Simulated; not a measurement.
# SbP5: what a guessed cell relaxes into

The task: take a trial cell of SbP5 to zero force and stress.

Computed with an electronic-structure code (DFT PBE, scalar-relativistic, plane waves, PAW, unless a step's input says otherwise).

### 1 The starting structure

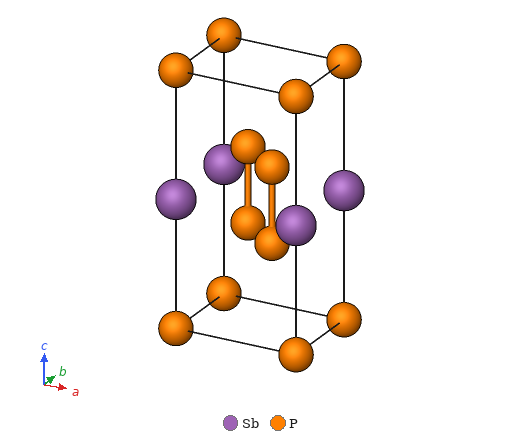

Start, viewed slightly off an axis; antimony purple, phosphorus orange. Atoms on the faces are drawn again on the opposite ones.

Structure file:

```xyz
6
Lattice="4.8671 0.0000 0.0000 -2.4336 4.2151 0.0000 0.0000 0.0000 7.4232" Properties=species:S:1:pos:R:3 pbc="T T T"
Sb    0.0000    0.0000    3.7116
P     0.0000    2.8100    4.8064
P     2.4336    1.4050    4.8064
P     2.4336    1.4050    2.6168
P     0.0000    2.8100    2.6168
P     0.0000    0.0000    0.0000
```

Recipe of the guess: random cell by space group and Wyckoff sites (P6/mmm, No. 191). Lengths come from tabulated atomic sizes and are only a guess.

### 2 Probe: one point on a coarse mesh

input.yaml reads:

```yaml
crystal:
  lattice:
    - [4.86714921, 0.0, 0.0]
    - [-2.43357461, 4.21507486, 0.0]
    - [0.0, 0.0, 7.42315644]
  atoms:
    - { symbol: Sb, position: [0.0, 0.0, 0.5] }
    - { symbol: P, position: [0.33333333, 0.66666667, 0.64748773] }
    - { symbol: P, position: [0.66666667, 0.33333333, 0.64748773] }
    - { symbol: P, position: [0.66666667, 0.33333333, 0.35251227] }
    - { symbol: P, position: [0.33333333, 0.66666667, 0.35251227] }
    - { symbol: P, position: [0.0, 0.0, 0.0] }
basis:
  ecutwfc: 420
kpoints:
  mp_grid: { grid: [6, 6, 4] }
hamiltonian:
  xc: pbe
scf:
  occupations: { method: gaussian, width: 0.1 }
  lower_state_search: "off"
output:
  forces: true
  stress: true
  eigenvalues: true
```

On the command line:

```
$ dft run input.yaml --threads 1 --pin off --max-ram 2560MiB --backend cpu --events-out ev --progress --plain --runs-dir out
```

The program printed, cut to the lines that bear on the results:

```text
[...]
SCF converged after 10 iterations
Free energy (F): -10256.882155 eV
[...]
E sigma→0 (E₀):  -10256.858007 eV
Entropy (-TS):   -0.048296 eV (-8.049 meV/atom)
Fermi energy:    5.281356 eV
[...]
--- Forces (eV/Å), atoms counted from 1 ---
  atom   1  Sb    -0.00000000    -0.00000000     0.00000000
  atom   2  P     -0.00000000     0.00000000     0.17259949
  atom   3  P      0.00000000    -0.00000000     0.17259949
  atom   4  P      0.00000000    -0.00000000    -0.17259949
  atom   5  P     -0.00000000     0.00000000    -0.17259949
  atom   6  P      0.00000000     0.00000000     0.00000000
[...]
--- Stress (GPa, compression-positive) ---
       -1.772546       0.000000       0.000000
       -0.000000      -1.772546       0.000000
        0.000000       0.000000      -5.168536
  P = ⅓ Tr σ = -2.9045 GPa (-29.045 kbar)
--- Band table (eV; the first three rows and the last of 21) ---
  k-point 0: bands = ["-24.0298", "-24.0298", "-24.0067", "-24.0067", "-24.0002", "-9.1085", "-4.7474", "-4.6866", "-3.5340", "-1.7526", "-0.2692", "0.6079", "0.6079", "1.4233", "1.4233", "1.4575", "3.6195", "3.6195", "4.2384", "4.2912", "5.4412", "5.4412", "6.0555", "6.4609", "6.4609", "9.4926"]
[...]
```

It took 8.6 s on 1 thread of Intel Xeon at 2.70GHz, shared host; peak memory 0.42 GiB.

From the probe: pressure -2.9 GPa, largest force 0.17 eV/Å, gap on this mesh none (metal). A guess like this is first relaxed loosely on the coarse mesh.

### 3 A loose first relaxation

Changes to input.yaml since step 2:

```diff
@@ -25 +25,6 @@
   eigenvalues: true
+relax:
+  adjacent_minimum: "off"
+  f_tol: 0.04
+  max_steps: 70
+  cell: { stress_tol: 0.4 }
```

On the command line:

```
$ dft run input.yaml --threads 1 --pin off --max-ram 2560MiB --backend cpu --events-out ev --progress --plain --runs-dir out
```

The program printed:

```text
Warning: RAYON_NUM_THREADS=1 ignored (pool sized by the plan → 1); use --threads N
Engine: dft, x86_64-unknown-linux-gnu
Pseudopotentials: kind: paw
Pseudopotential: Sb, paw, valence charge 15, recommended cutoff 420 eV (normal), Sb.paw
Pseudopotential: P, paw, valence charge 5, recommended cutoff 420 eV (normal), P.paw
Functional definition: PBE
  parameter kappa = 0.804
  parameter beta = 0.06672455060314922
  exchange = pbe_x(kappa = kappa, mu = beta*pi^2/3)
  correlation = pbe_c(beta = beta)
Crystal: 6 atoms, lattice volume = 152.289 Å³
Basis set: ecut = 420 eV, 2983 PW (Γ), exchange–correlation on 72×72×100 points (8 copies of the dense FFT grid, shifted against one another)
Bands: 26, of which v1, the nominal top of the filled ones, is band 20 counted from 1 (19 counted from 0)
Symmetry: 24 space group operations
Space group: P6/mmm (ITA 191), of the structure as read, at distance tolerance 5.3e-5 Å
k-points: 21 of 144
Non-local potential: Sb, projectors of the file, l = 0: 2, l = 1: 2, l = 2: 2, l = 3: 2
Non-local potential: P, projectors of the file, l = 0: 2, l = 1: 2, l = 2: 2
PAW form: soft (Blöchl's): semilocal exchange-correlation on the pseudo side does not see the compensation charge
PAW one-centre angular grid: Sb, 590 points (default); XC on 64 Gauss nodes
PAW one-centre angular grid: P, 110 points (default); XC on 64 Gauss nodes
Initial density: superposition of atomic densities (neutral atoms: chi_scale 0, normalization atom), corrected by the library's trained network
Initial wavefunctions: pseudopotential atomic-orbital guess
Functional: x = pbe(κ = 0.804, μ = 0.2195149727645171), c = pbe(β = 0.06672455060314922)
SCF iter   1: F=—  HF=-10257.169938 eV  |F-HF|=—  |Δ(HF+E_count)|=         —  Δρ=1.85e-2  dr2=3.13e0  ethr=1.77e-3  ⟨swp⟩=8.6  Hψ=3064  notcnv=0
preconditioner: auto → LDOS  [metal: Δε(μ)=0.016 eV  Ē_g=7.152 eV  σ=0.100 eV  W_gap=0.09  n_scr=22 (ndim 8)  ℏωp=16.5 eV  f_vac=0.023  D(μ)=8.94/eV (n_scr^D=96)  β→1.0]
SCF iter   2: F=—  HF=-10256.986398 eV  |F-HF|=—  |Δ(HF+E_count)|=   1.84e-1  Δρ=1.24e-2  dr2=6.61e-1  ethr=1.77e-3  ⟨swp⟩=1.7  Hψ=751  notcnv=0
SCF iter   3: F=—  HF=-10256.900673 eV  |F-HF|=—  |Δ(HF+E_count)|=   8.57e-2  Δρ=4.83e-3  dr2=1.80e-1  ethr=1.65e-3  ⟨swp⟩=1.8  Hψ=567  notcnv=0
SCF iter   4: F=—  HF=-10256.882738 eV  |F-HF|=—  |Δ(HF+E_count)|=   1.79e-2  Δρ=1.48e-3  dr2=1.73e-2  ethr=4.51e-4  ⟨swp⟩=1.2  Hψ=663  notcnv=0
SCF iter   5: F=—  HF=-10256.881996 eV  |F-HF|=—  |Δ(HF+E_count)|=   7.42e-4  Δρ=2.99e-4  dr2=2.74e-4  ethr=4.33e-5  ⟨swp⟩=2.2  Hψ=714  notcnv=0  defer=1
SCF iter   6: F=—  HF=-10256.882129 eV  |F-HF|=—  |Δ(HF+E_count)|=   1.33e-4  Δρ=9.57e-5  dr2=1.77e-5  ethr=6.85e-7  ⟨swp⟩=2.3  Hψ=832  notcnv=0  defer=1
SCF iter   7: F=—  HF=-10256.882155 eV  |F-HF|=—  |Δ(HF+E_count)|=   2.62e-5  Δρ=4.88e-5  dr2=7.60e-6  ethr=4.41e-8  ⟨swp⟩=2.0  Hψ=971  notcnv=0  defer=1
SCF iter   8: F=—  HF=-10256.882155 eV  |F-HF|=—  |Δ(HF+E_count)|=   4.70e-7  Δρ=1.79e-5  dr2=8.94e-7  ethr=1.90e-8  ⟨swp⟩=2.0  Hψ=970  notcnv=0  defer=1
SCF iter   9: F=—  HF=-10256.882155 eV  |F-HF|=—  |Δ(HF+E_count)|=   1.11e-7  Δρ=4.57e-6  dr2=1.09e-7  ethr=2.23e-9  ⟨swp⟩=2.1  Hψ=807  notcnv=0  defer=1
SCF iter  10: F=-10256.882155 eV  HF=-10256.882155 eV  |F-HF|=1.30e-9  |Δ(HF+E_count)|=   3.86e-8  Δρ=9.21e-7  dr2=2.24e-9  ethr=2.50e-10  ⟨swp⟩=9.5  Hψ=2491  notcnv=0
SCF 1 converged in 10 iterations: F = -10256.882155 eV  dr2 = 2.24e-9
relax step   1: F+E_penalty+E_count = -10256.88215504 eV  Δ(F+E_penalty+E_count) = +0.000e0 eV  max|allowed force component| = 1.726e-1 eV/Å  Δτ_max = 0.0000 Å  P = -2.905 GPa  Ω = 152.289 Å³  (10 SCF iters, dr2 threshold 1.00e-7 eV, accepted)
Crystal: 6 atoms, lattice volume = 142.434 Å³
Basis set: ecut = 420 eV, 2759 PW (Γ), exchange–correlation on 72×72×100 points (8 copies of the dense FFT grid, shifted against one another)
Initial density: handed on by an earlier stage of this run
Initial wavefunctions: those handed on with the density
iter 1 solved again at ethr=1.85e-5 eV; its pass at ethr=3.10e-3 eV (dr2=7.41e-3 eV) is discarded
SCF iter   1: F=—  HF=-10257.213652 eV  |F-HF|=—  |Δ(HF+E_count)|=         —  Δρ=2.40e-3  dr2=7.78e-3  ethr=1.85e-5  ⟨swp⟩=2.5  Hψ=3804  notcnv=0
preconditioner: auto → Kerker (q_TF=auto, 2.208 Å⁻¹)  [metal: Δε(μ)=0.036 eV  Ē_g=7.235 eV  σ=0.100 eV  W_gap=0.19  n_scr=22 (ndim 8)  ℏωp=17.0 eV  f_vac=0.003  D(μ)=7.34/eV (n_scr^D=60)]
SCF iter   2: F=—  HF=-10257.212756 eV  |F-HF|=—  |Δ(HF+E_count)|=   8.97e-4  Δρ=1.38e-3  dr2=2.59e-3  ethr=1.85e-5  ⟨swp⟩=1.0  Hψ=548  notcnv=0
SCF iter   3: F=—  HF=-10257.212677 eV  |F-HF|=—  |Δ(HF+E_count)|=   7.89e-5  Δρ=2.11e-4  dr2=1.31e-4  ethr=6.47e-6  ⟨swp⟩=2.0  Hψ=846  notcnv=0
SCF iter   4: F=—  HF=-10257.212723 eV  |F-HF|=—  |Δ(HF+E_count)|=   4.59e-5  Δρ=9.51e-5  dr2=3.30e-5  ethr=3.28e-7  ⟨swp⟩=2.1  Hψ=828  notcnv=0
SCF iter   5: F=—  HF=-10257.212739 eV  |F-HF|=—  |Δ(HF+E_count)|=   1.60e-5  Δρ=4.11e-5  dr2=9.16e-6  ethr=8.25e-8  ⟨swp⟩=2.0  Hψ=728  notcnv=0
SCF iter   6: F=-10257.212740 eV  HF=-10257.212741 eV  |F-HF|=3.02e-7  |Δ(HF+E_count)|=   2.15e-6  Δρ=1.01e-5  dr2=5.46e-7  ethr=1.50e-9  ⟨swp⟩=6.0  Hψ=2865  notcnv=0
SCF 2 converged in 6 iterations: F = -10257.212740 eV  dr2 = 5.46e-7
relax step   2: F+E_penalty+E_count = -10257.21274044 eV  Δ(F+E_penalty+E_count) = -3.306e-1 eV  max|allowed force component| = 4.016e-1 eV/Å  Δτ_max = 0.0529 Å  P = -2.226 GPa  Ω = 142.434 Å³  energy of the carried Pulay correction = +1.271e-3 eV  (6 SCF iters, dr2 threshold 6.00e-7 eV, accepted)
Crystal: 6 atoms, lattice volume = 135.594 Å³
Basis set: ecut = 420 eV, 2603 PW (Γ), exchange–correlation on 72×72×100 points (8 copies of the dense FFT grid, shifted against one another)
iter 1 solved again at ethr=6.42e-5 eV; its pass at ethr=3.10e-3 eV (dr2=2.57e-2 eV) is discarded
SCF iter   1: F=—  HF=-10257.582706 eV  |F-HF|=—  |Δ(HF+E_count)|=         —  Δρ=3.02e-3  dr2=2.72e-2  ethr=6.42e-5  ⟨swp⟩=2.1  Hψ=3715  notcnv=0
preconditioner: auto → Kerker (q_TF=auto, 2.226 Å⁻¹)  [metal: Δε(μ)=0.026 eV  Ē_g=7.299 eV  σ=0.100 eV  W_gap=0.15  n_scr=22 (ndim 8)  ℏωp=17.5 eV  f_vac=0.000  D(μ)=5.67/eV (n_scr^D=40)]
SCF iter   2: F=—  HF=-10257.580473 eV  |F-HF|=—  |Δ(HF+E_count)|=   2.23e-3  Δρ=1.76e-3  dr2=9.28e-3  ethr=6.42e-5  ⟨swp⟩=1.0  Hψ=546  notcnv=0
SCF iter   3: F=—  HF=-10257.579458 eV  |F-HF|=—  |Δ(HF+E_count)|=   1.01e-3  Δρ=2.29e-4  dr2=1.60e-4  ethr=2.32e-5  ⟨swp⟩=2.0  Hψ=675  notcnv=0
SCF iter   4: F=—  HF=-10257.579491 eV  |F-HF|=—  |Δ(HF+E_count)|=   3.29e-5  Δρ=6.84e-5  dr2=1.44e-5  ethr=4.00e-7  ⟨swp⟩=2.0  Hψ=849  notcnv=0
SCF iter   5: F=—  HF=-10257.579499 eV  |F-HF|=—  |Δ(HF+E_count)|=   7.30e-6  Δρ=2.48e-5  dr2=3.36e-6  ethr=3.61e-8  ⟨swp⟩=2.2  Hψ=776  notcnv=0
SCF iter   6: F=-10257.579500 eV  HF=-10257.579500 eV  |F-HF|=1.62e-7  |Δ(HF+E_count)|=   1.38e-6  Δρ=9.46e-6  dr2=3.96e-7  ethr=1.50e-9  ⟨swp⟩=5.8  Hψ=2845  notcnv=0
SCF 3 converged in 6 iterations: F = -10257.579500 eV  dr2 = 3.96e-7
relax step   3: F+E_penalty+E_count = -10257.57949981 eV  Δ(F+E_penalty+E_count) = -3.668e-1 eV  max|allowed force component| = 4.622e-1 eV/Å  Δτ_max = 0.0630 Å  P = -2.447 GPa  Ω = 135.594 Å³  energy of the carried Pulay correction = +2.205e-3 eV  (6 SCF iters, dr2 threshold 6.00e-7 eV, accepted)
[... from here on, the SCF cycles and remarks between the steps are left out ...]
relax step   4: F+E_penalty+E_count = -10257.94797997 eV  Δ(F+E_penalty+E_count) = -3.685e-1 eV  max|allowed force component| = 5.643e-1 eV/Å  Δτ_max = 0.0671 Å  P = -1.755 GPa  Ω = 127.685 Å³  energy of the carried Pulay correction = +3.341e-3 eV  (6 SCF iters, dr2 threshold 6.00e-7 eV, accepted)
relax step   5: F+E_penalty+E_count = -10258.32451931 eV  Δ(F+E_penalty+E_count) = -3.765e-1 eV  max|allowed force component| = 7.683e-2 eV/Å  Δτ_max = 0.1201 Å  P = -2.913 GPa  Ω = 120.831 Å³  energy of the carried Pulay correction = +4.380e-3 eV  (7 SCF iters, dr2 threshold 6.00e-7 eV, accepted)
relax step   6: F+E_penalty+E_count = -10258.56066430 eV  Δ(F+E_penalty+E_count) = -2.361e-1 eV  max|allowed force component| = 5.833e-1 eV/Å  Δτ_max = 0.0494 Å  P = +0.440 GPa  Ω = 112.940 Å³  energy of the carried Pulay correction = +5.642e-3 eV  (6 SCF iters, dr2 threshold 6.00e-7 eV, accepted)
relax step   7: F+E_penalty+E_count = -10258.68084352 eV  Δ(F+E_penalty+E_count) = -1.202e-1 eV  max|allowed force component| = 2.659e-1 eV/Å  Δτ_max = 0.0997 Å  P = -0.290 GPa  Ω = 109.173 Å³  energy of the carried Pulay correction = +6.271e-3 eV  (6 SCF iters, dr2 threshold 6.00e-7 eV, accepted)
relax step   8: F+E_penalty+E_count = -10258.68849232 eV  Δ(F+E_penalty+E_count) = -7.649e-3 eV  max|allowed force component| = 6.440e-2 eV/Å  Δτ_max = 0.0732 Å  P = +1.682 GPa  Ω = 103.675 Å³  energy of the carried Pulay correction = +7.223e-3 eV  (5 SCF iters, dr2 threshold 6.00e-7 eV, accepted)
relax step   9: F+E_penalty+E_count = -10258.70105864 eV  Δ(F+E_penalty+E_count) = -1.257e-2 eV  max|allowed force component| = 6.794e-2 eV/Å  Δτ_max = 0.0173 Å  P = -0.228 GPa  Ω = 106.623 Å³  energy of the carried Pulay correction = +6.708e-3 eV  (5 SCF iters, dr2 threshold 6.00e-7 eV, accepted)
relax step  10: F+E_penalty+E_count = -10258.70203082 eV  Δ(F+E_penalty+E_count) = -9.722e-4 eV  max|allowed force component| = 1.746e-2 eV/Å  Δτ_max = 0.0088 Å  P = +0.023 GPa  Ω = 106.707 Å³  energy of the carried Pulay correction = +6.693e-3 eV  (4 SCF iters, dr2 threshold 6.00e-7 eV, accepted)
Basis set: ecut = 420 eV, 2021 PW (Γ), exchange–correlation on 72×72×72 points (8 copies of the dense FFT grid, shifted against one another)
Initial wavefunctions: pseudopotential atomic-orbital guess (no wavefunctions were taken with the density)
iter 1 solved again at ethr=3.18e-7 eV; its pass at ethr=3.10e-3 eV (dr2=1.27e-4 eV) is discarded
SCF iter   1: F=—  HF=-10258.699502 eV  |F-HF|=—  |Δ(HF+E_count)|=         —  Δρ=1.30e-4  dr2=1.81e-6  ethr=3.18e-7  ⟨swp⟩=3.3  Hψ=4460  notcnv=0
preconditioner: auto → Kerker (q_TF=auto, 2.317 Å⁻¹)  [metal: Δε(μ)=0.031 eV  Ē_g=7.827 eV  σ=0.100 eV  W_gap=0.17  n_scr=20 (ndim 8)  ℏωp=19.7 eV  f_vac=0.000  D(μ)=2.90/eV (n_scr^D=20)]
SCF iter   2: F=—  HF=-10258.699486 eV  |F-HF|=—  |Δ(HF+E_count)|=   1.54e-5  Δρ=6.94e-5  dr2=5.79e-7  ethr=4.53e-9  ⟨swp⟩=2.3  Hψ=923  notcnv=0
SCF iter   3: F=—  HF=-10258.699490 eV  |F-HF|=—  |Δ(HF+E_count)|=   3.80e-6  Δρ=4.51e-6  dr2=1.72e-8  ethr=1.45e-9  ⟨swp⟩=2.0  Hψ=976  notcnv=0
SCF iter   4: F=—  HF=-10258.699490 eV  |F-HF|=—  |Δ(HF+E_count)|=  9.60e-10  Δρ=1.87e-6  dr2=4.09e-9  ethr=9.60e-12  ⟨swp⟩=7.5  Hψ=2512  notcnv=0
SCF iter   5: F=-10258.699490 eV  HF=-10258.699490 eV  |F-HF|=1.13e-10  |Δ(HF+E_count)|=  2.36e-10  Δρ=4.60e-7  dr2=2.77e-10  ethr=9.60e-12  ⟨swp⟩=4.1  Hψ=1800  notcnv=0
SCF 11 converged in 5 iterations: F = -10258.699490 eV  dr2 = 2.77e-10
relax step  11: F+E_penalty+E_count = -10258.69949023 eV  Δ(F+E_penalty+E_count) = +2.541e-3 eV  max|allowed force component| = 1.792e-2 eV/Å  Δτ_max = 0.0000 Å  P = +0.010 GPa  Ω = 106.707 Å³  stress off target by 1.64e-1 GPa  SCF on the basis re-selected at this cell (its energy is not comparable with the rows above)  (5 SCF iters)
basis re-selected at this cell: Δ(F+E_penalty+E_count) = +2.541e-3 eV, ΔP = -0.014 GPa vs the last step (what re-selecting the basis moved, of the pressure what is left beyond the Pulay correction that the steps carried, after the strain that the cell walked since its last selection, with what the two solves' SCF thresholds leave and, on support functions, any second-order correction that the steps lacked; it is no measure of the basis error at this ecutwfc). The dense FFT grid was sized anew with the basis: this SCF ran on 36×36×36 points, the steps before it on 36×36×50, so part of this shift can come from that change (see relax.cell in the input reference). This SCF's stress stands 1.64e-1 GPa from its target on what of the cell is left free (relax.cell.stress_tol is 4.00e-1 GPa) and its largest allowed force component is 1.79e-2 eV/Å (relax.f_tol is 4.00e-2 eV/Å): within both
SCF converged after 5 iterations
Free energy (F): -10258.699490 eV
Harris-Foulkes:  -10258.699490 eV  (|F-HF|=1.13e-10)
Internal energy: -10258.684987 eV  (E = F + TS)
E sigma→0 (E₀):  -10258.692239 eV
Entropy (-TS):   -0.014503 eV (-2.417 meV/atom)
Fermi energy:    10.060501 eV
--- Per-component energies (eV) ---
  E_band       = -73.049408
  E_kinetic    = 549.252552
  E_local      = -1993.675940  (includes V_loc(G=0)·N_el)
  E_nonlocal   = 531.059995
  E_hartree    = 883.760159
  E_xc         = -442.218678
  E_vxc        = -395.817291  (∫ρ·V_xc dr)
  E_paw        = -7421.425116  (= ΣΔE_a)
  E_vpaw       = -531.389177  (= ΣTr[D̂ρ^β])
  E_aug_tail   = 0.000016  (compensation charges beyond the density's cutoff)
  E_ewald      = -2365.437975
  E_smearing   = -0.014503  (= −TS)
  E_closure    = 0.000000  (closes the sum)
  Σ components = -10258.699490   (vs F -10258.699490, Δ=0.00e0)
--- Forces (eV/Å), atoms counted from 1 ---
  atom   1  Sb    -0.00000000    -0.00000000     0.00000000
  atom   2  P      0.00000000    -0.00000000     0.01792376
  atom   3  P     -0.00000000     0.00000000     0.01792376
  atom   4  P     -0.00000000     0.00000000    -0.01792376
  atom   5  P      0.00000000     0.00000000    -0.01792376
  atom   6  P      0.00000000     0.00000000     0.00000000
  max |Σ_I F_I| component: 5.78e-17 eV/Å
--- Stress (GPa, compression-positive) ---
       -0.067554      -0.000000       0.000000
       -0.000000      -0.067554       0.000000
        0.000000       0.000000       0.163700
  P = ⅓ Tr σ = 0.0095 GPa (0.095 kbar)
--- Band table (eV; the first three rows and the last of 21) ---
  k-point 0: bands = ["-19.5205", "-19.5205", "-19.4890", "-19.4807", "-19.4807", "-5.1130", "-0.4508", "0.0553", "0.1400", "2.2628", "4.5813", "4.8775", "4.8775", "5.1453", "5.1453", "6.3465", "6.4457", "7.3071", "8.0226", "8.0226", "9.8474", "9.8474", "10.5264", "10.5264", "13.7848", "13.7848"]
  k-point 1: bands = ["-19.5205", "-19.5205", "-19.4884", "-19.4808", "-19.4808", "-4.9082", "-1.7765", "0.1834", "1.0638", "2.8376", "3.8041", "5.0427", "5.0427", "5.1078", "5.4028", "5.4028", "7.5261", "7.5261", "8.2422", "8.2422", "8.6122", "8.8812", "11.3587", "12.4255", "12.4255", "14.9422"]
  k-point 2: bands = ["-19.5205", "-19.5205", "-19.4878", "-19.4808", "-19.4808", "-4.6190", "-2.5892", "0.3370", "1.8145", "2.3041", "3.2320", "5.2653", "5.2653", "5.8274", "5.8274", "6.4196", "7.0313", "7.0313", "7.2552", "7.2552", "8.4915", "10.1214", "11.5063", "13.4465", "13.5326", "13.7824"]
  k-point 20: bands = ["-19.5198", "-19.5198", "-19.4864", "-19.4814", "-19.4814", "-2.3580", "-2.3580", "-1.0740", "-0.7336", "0.1823", "0.1823", "6.6973", "6.6973", "6.9710", "7.1328", "8.1828", "8.1828", "8.2835", "8.2835", "9.7644", "10.3116", "10.3116", "10.9919", "12.1368", "13.5270", "13.5270"]
--- Relaxed structure (10 steps of the walk, 10 accepted, 1 SCFs on fresh bases) ---
  F+E_penalty+E_count = -10258.69949023 eV   max|allowed force component| = 1.792e-2 eV/Å   (the final SCF, on the basis selected at the relaxed cell)
  cell:  # Å, volume = 106.7068 Å³
    - [4.805582279206135, 2.850235406615665e-9, -1.569856147686798e-26]
    - [-2.4027911420714436, 4.161756332343718, -2.2922169074920857e-17]
    - [-5.3598799258431786e-33, -4.0368167280466975e-17, 5.3354307884912435]
  atoms:
    - { symbol: Sb, position: [0.0, 0.0, 0.5] }
    - { symbol: P, position: [0.33333333333333337, 0.6666666666666666, 0.714765672090754] }
    - { symbol: P, position: [0.6666666666666667, 0.3333333333333333, 0.714765672090754] }
    - { symbol: P, position: [0.6666666666666667, 0.3333333333333333, 0.28523432790924624] }
    - { symbol: P, position: [0.33333333333333337, 0.6666666666666666, 0.28523432790924624] }
    - { symbol: P, position: [-2.0385443620125546e-34, -6.092196871565575e-35, 7.789693822739043e-20] }
```

It took 77 s on 1 thread of Intel Xeon at 2.70GHz, shared host; peak memory 0.46 GiB.

The steps of the relaxation:

| step | energy from step 1 (eV/cell) | largest force component (eV/Å) | pressure (GPa) | volume (Å³) |
| --- | --- | --- | --- | --- |
| 1 | 0.0000 | 0.1726 | -2.90 | 152.29 |
| 2 | -0.3306 | 0.4016 | -2.23 | 142.43 |
| 3 | -0.6973 | 0.4622 | -2.45 | 135.59 |
| 4 | -1.0658 | 0.5643 | -1.76 | 127.69 |
| 5 | -1.4424 | 0.0768 | -2.91 | 120.83 |
| 6 | -1.6785 | 0.5833 | 0.44 | 112.94 |
| 7 | -1.7987 | 0.2659 | -0.29 | 109.17 |
| 8 | -1.8063 | 0.0644 | 1.68 | 103.67 |
| 9 | -1.8189 | 0.0679 | -0.23 | 106.62 |
| 10 | -1.8199 | 0.0175 | 0.02 | 106.71 |
| 11 | -1.8173 | 0.0179 | 0.01 | 106.71 |

Step 1 is the start. Step 11 repeats the geometry before it on a plane-wave basis chosen anew for that cell, so its energy need not be comparable with the rows above.

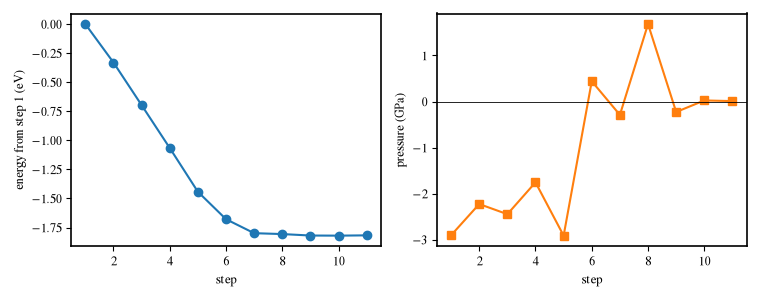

Energy and pressure along the relaxation.

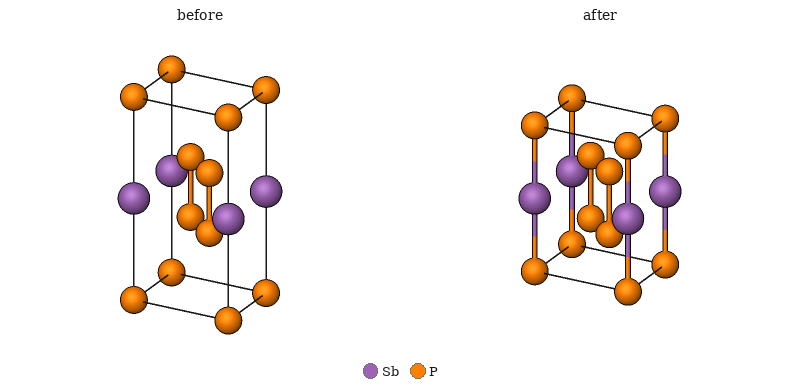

Before and after, at one scale.

|  | before | after | change |
| --- | --- | --- | --- |
| a (Å) | 4.867 | 4.806 | -1.3 % |
| b (Å) | 4.867 | 4.806 | -1.3 % |
| c (Å) | 7.423 | 5.335 | -28.1 % |
| volume (Å³/atom) | 25.38 | 17.78 | -29.9 % |
| shortest distance (Å) | 2.190 | 2.292 | +4.7 % |
| space group (0.01 Å) | P6/mmm | P6/mmm | same |

The run keeps the 24 symmetry operations of the start, so it could not have lowered the symmetry.

(Continued in part 2 of 2.)
